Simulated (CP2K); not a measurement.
# ScF3 (SMILES [F][Sc]([F])[F]): HF/def2-SVPD

Aim: the energy change on altering one bond length of ScF3 at HF/def2-SVPD, from 2 runs. 

The results are computed with CP2K 2026.2.

1 further run of the same task is left out (it didn't finish).

## Step 1: The structure to begin with

The species is ScF3 (4 atoms), meant as a singlet with charge 0. As SMILES, `[F][Sc]([F])[F]`. The coordinates come from a PBE0-D4/def2-TZVP relaxation.

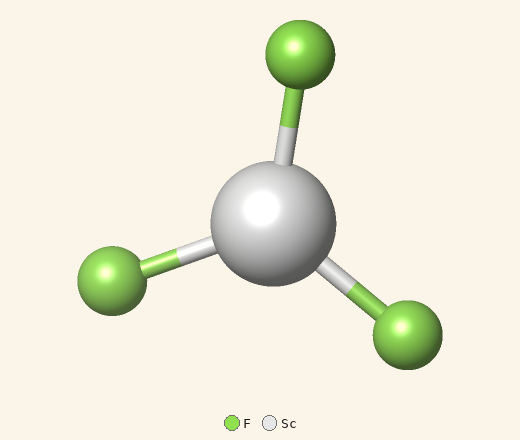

Viewed from a chosen angle; fluorine green, scandium white.

## Step 2: The energy at HF/def2-SVPD

molecule.xyz reads:

```xyz
4

F      0.863200     0.327000     1.588200
Sc     0.014000    -0.014900    -0.005100
F     -0.169100    -1.745500    -0.595100
F     -0.652500     1.373000    -1.008300
```

mol.inp reads:

```
&GLOBAL
    PROJECT mol
    RUN_TYPE ENERGY
    PRINT_LEVEL MEDIUM
&END GLOBAL

&FORCE_EVAL
    METHOD Quickstep
    &DFT
        BASIS_SET_FILE_NAME ./def2_svpd.basis
        POTENTIAL_FILE_NAME POTENTIAL
        &QS
            METHOD GAPW
            EPS_DEFAULT 1.0E-10
        &END QS
        &MGRID
            CUTOFF 280
            REL_CUTOFF 50
            NGRIDS 4
        &END MGRID
        &POISSON
            PERIODIC NONE
            POISSON_SOLVER MULTIPOLE
        &END POISSON
        &SCF
            SCF_GUESS ATOMIC
            EPS_SCF 1.0E-06
            MAX_SCF 50
            &OT
                MINIMIZER DIIS
                PRECONDITIONER FULL_ALL
            &END OT
            &OUTER_SCF
                EPS_SCF 1.0E-06
                MAX_SCF 5
            &END OUTER_SCF
        &END SCF
        &XC
            &XC_FUNCTIONAL NONE
            &END XC_FUNCTIONAL
            &HF
                FRACTION 1
                &SCREENING
                    EPS_SCHWARZ 1.0E-10
                &END SCREENING
                &MEMORY
                    MAX_MEMORY 1050
                &END MEMORY
            &END HF
        &END XC
        &PRINT
            &MOMENTS
                PERIODIC F
                REFERENCE COM
                MAX_MOMENT 1
            &END MOMENTS
            &MO_CUBES
                NLUMO 3
                NHOMO -1
                WRITE_CUBE F
            &END MO_CUBES
            &LOWDIN ON
            &END LOWDIN
            &HIRSHFELD OFF
            &END HIRSHFELD
            &MO_MOLDEN ON
                NDIGITS 8
                NLUMO 3
            &END MO_MOLDEN
        &END PRINT
    &END DFT
    &SUBSYS
        &CELL
            ABC 10.1 11.7 11.2
            PERIODIC NONE
        &END CELL
        &TOPOLOGY
            COORD_FILE_NAME molecule.xyz
            COORD_FILE_FORMAT XYZ
            &CENTER_COORDINATES
            &END CENTER_COORDINATES
        &END TOPOLOGY
        &KIND F
            BASIS_SET def2-SVPD
            POTENTIAL ALL
            LEBEDEV_GRID 194
            RADIAL_GRID 100
        &END KIND
        &KIND Sc
            BASIS_SET def2-SVPD
            POTENTIAL ALL
            LEBEDEV_GRID 194
            RADIAL_GRID 100
        &END KIND
    &END SUBSYS
&END FORCE_EVAL
```

Started as:

```bash
$ OMP_NUM_THREADS=1 cp2k.psmp -i mol.inp > mol.out 2>&1
```

Log:

```text
CP2K| version string:                                       CP2K version 2026.2
[...]
 GLOBAL| Method name                                                        CP2K
[...]
 GLOBAL| Run type                                                         ENERGY
[...]
 DFT| Spin restricted Kohn-Sham (RKS) calculation                            RKS
 DFT| Multiplicity                                                             1
[...]
 DFT| Charge                                                                   0
[...]
 QS| Method:                                                                GAPW
[...]
 QS| Density cutoff [a.u.]:                                                140.0
[...]
 QS| Relative density cutoff [a.u.]:                                        25.0
[...]
                             - Atoms:                                          4
[...]
                             - Spherical basis functions:                    103
[...]
 Number of electrons:                                                         48
[...]
     1 OT DIIS     0.15E+00    6.6     0.40154091     -1017.6383811447 -1.02E+03
[...]
     5 OT DIIS     0.15E+00    0.7     0.00000028     -1058.0344155322 -2.82E-10
  *** SCF run converged in     5 steps ***
[...]
  Overlap energy of the core charge distribution:               0.00000000000071
  Self energy of the core charge distribution:               -636.81693054083678
  Core Hamiltonian energy:                                   -468.23706063776041
  Hartree energy:                                              98.85332391458365
  Exchange-correlation energy:                                  0.00000000000000
  Hartree-Fock Exchange energy:                               -68.41351730415052
[...]
 WARNING : did not converge in ot_eigensolver
 number of iterations          299  exceeded maximum
 current gradient / target gradient   5.5474425074075214E-005  /    1.0000000000000001E-005
[...]
                     Mulliken Population Analysis
 #  Atom  Element  Kind  Atomic population                           Net charge
       1     F        1          9.752184                             -0.752184
       2     Sc       2         18.743786                              2.256214
       3     F        1          9.751904                             -0.751904
       4     F        1          9.752127                             -0.752127
 # Total charge                             48.000000                  0.000000
[...]
  Dipole moment [Debye]
    X=  0.3218241E-02 Y=  0.3934143E-02 Z=  0.7935463E-03  Total=      0.0051443
[...]
 WARNING : did not converge in ot_eigensolver
 number of iterations          299  exceeded maximum
 current gradient / target gradient   5.5462012585934355E-005  /    1.0000000000000001E-005
[...]
 HOMO - LUMO gap [eV] :   16.717370
 ENERGY| Total FORCE_EVAL ( QS ) energy [hartree]          -1058.034415532153389
[...]
```

Wall time 50 s (1 thread of Intel Xeon Platinum 8375C at 2.90GHz (Ice Lake), shared host); peak memory 0.78 GiB.

## Step 3: The distorted shape

mol.inp reads:

```
&GLOBAL
   PROJECT mol
   RUN_TYPE ENERGY
   PRINT_LEVEL MEDIUM
&END GLOBAL
&FORCE_EVAL
   METHOD QS
   &DFT
      BASIS_SET_FILE_NAME ./def2_svpd.basis
      POTENTIAL_FILE_NAME POTENTIAL
      # Quickstep
      &QS
         METHOD GAPW
         EPS_DEFAULT 1.0E-10
      &END QS
      # real-space grids
      &MGRID
         CUTOFF 280
         REL_CUTOFF 50
         NGRIDS 4
      &END MGRID
      &POISSON
         PERIODIC NONE
         POISSON_SOLVER MULTIPOLE
      &END POISSON
      # SCF settings
      &SCF
         SCF_GUESS ATOMIC
         EPS_SCF 1.0E-06
         MAX_SCF 40
         &OT
            MINIMIZER CG
            PRECONDITIONER FULL_SINGLE_INVERSE
            LINESEARCH 3PNT
         &END OT
         &OUTER_SCF
            EPS_SCF 1.0E-06
            MAX_SCF 10
         &END OUTER_SCF
      &END SCF
      &XC
         &XC_FUNCTIONAL NONE
         &END XC_FUNCTIONAL
         # exact exchange
         &HF
            FRACTION 1
            &SCREENING
               EPS_SCHWARZ 1.0E-10
            &END SCREENING
            &MEMORY
               MAX_MEMORY 1050
            &END MEMORY
         &END HF
      &END XC
      &PRINT
         &MOMENTS
            PERIODIC F
            REFERENCE COM
            MAX_MOMENT 1
         &END MOMENTS
         &MO_CUBES
            NLUMO 1
            NHOMO -1
            WRITE_CUBE F
         &END MO_CUBES
         &LOWDIN ON
         &END LOWDIN
         &HIRSHFELD OFF
         &END HIRSHFELD
      &END PRINT
   &END DFT
   # structure
   &SUBSYS
      # vacuum box
      &CELL
         ABC 10.5 11.7 12
         PERIODIC NONE
      &END CELL
      &COORD
         SCALED T
         F    0.59239424   0.55847786   0.64137958
         Sc   0.47108195   0.51464530   0.44222042
         F    0.45364386   0.36673077   0.39305375
         F    0.40760576   0.63326923   0.35862042
      &END COORD
      &KIND F
         BASIS_SET def2-SVPD
         POTENTIAL ALL
         LEBEDEV_GRID 194
         RADIAL_GRID 100
      &END KIND
      &KIND Sc
         BASIS_SET def2-SVPD
         POTENTIAL ALL
         LEBEDEV_GRID 194
         RADIAL_GRID 100
      &END KIND
   &END SUBSYS
&END FORCE_EVAL
```

Started as:

```bash
$ OMP_NUM_THREADS=1 cp2k.psmp -i mol.inp > mol.out 2>&1
```

Log:

```text
CP2K| version string:                                       CP2K version 2026.2
[...]
 GLOBAL| Method name                                                        CP2K
[...]
 GLOBAL| Run type                                                         ENERGY
[...]
 DFT| Spin restricted Kohn-Sham (RKS) calculation                            RKS
 DFT| Multiplicity                                                             1
[...]
 DFT| Charge                                                                   0
[...]
 QS| Method:                                                                GAPW
[...]
 QS| Density cutoff [a.u.]:                                                140.0
[...]
 QS| Relative density cutoff [a.u.]:                                        25.0
[...]
                             - Atoms:                                          4
[...]
                             - Spherical basis functions:                    103
[...]
 Number of electrons:                                                         48
[...]
     1 OT CG       0.64E-01    6.4     0.67531005     -1035.0250744915 -1.04E+03
[...]
     4 OT CG       0.79E-03    0.7     0.00000091     -1057.9244595888 -2.96E-12
  *** SCF run converged in     4 steps ***
[...]
  Overlap energy of the core charge distribution:               0.00000000000047
  Self energy of the core charge distribution:               -636.81693054083678
  Core Hamiltonian energy:                                   -468.80467298367950
  Hartree energy:                                              99.46365605292081
  Exchange-correlation energy:                                  0.00000000000000
  Hartree-Fock Exchange energy:                               -68.25242458176307
[...]
                     Mulliken Population Analysis
 #  Atom  Element  Kind  Atomic population                           Net charge
       1     F        1          9.852861                             -0.852861
       2     Sc       2         18.741824                              2.258176
       3     F        1          9.702583                             -0.702583
       4     F        1          9.702732                             -0.702732
 # Total charge                             48.000000                 -0.000000
[...]
  Dipole moment [Debye]
    X= -0.2486351E+01 Y= -0.9966470E+00 Z= -0.4656796E+01  Total=      5.3722426
[...]
 HOMO - LUMO gap [eV] :   11.784447
 ENERGY| Total FORCE_EVAL ( QS ) energy [hartree]          -1057.924459588751461
[...]
```

It took 6.6 min on 1 thread of Intel Xeon Platinum 8375C at 2.90GHz (Ice Lake), shared host; peak memory 0.79 GiB.

## Step 4: What came out

At HF/def2-SVPD:

| quantity | value |
| --- | --- |
| first shape: total energy | -1058.03442 Eh |
| first shape: dipole moment | 0.01 D |
| first shape: HOMO energy | -16.63 eV |
| first shape: LUMO energy | 0.08 eV |
| first shape: HOMO–LUMO gap | 16.72 eV |
| distorted shape: total energy | -1057.92446 Eh |
| distorted shape: dipole moment | 5.37 D |
| distorted shape: HOMO energy | -12.89 eV |
| distorted shape: LUMO energy | -1.11 eV |
| distorted shape: HOMO–LUMO gap | 11.78 eV |
| energy change with the F1–Sc2 bond stretched from 1.838 to 2.756 Å | 2.992 eV |

In words: With the F1–Sc2 bond stretched from 1.838 to 2.756 Å the energy rises by 2.99 eV (289 kJ/mol). The first shape isn't relaxed at this level, so the change isn't measured from a minimum.
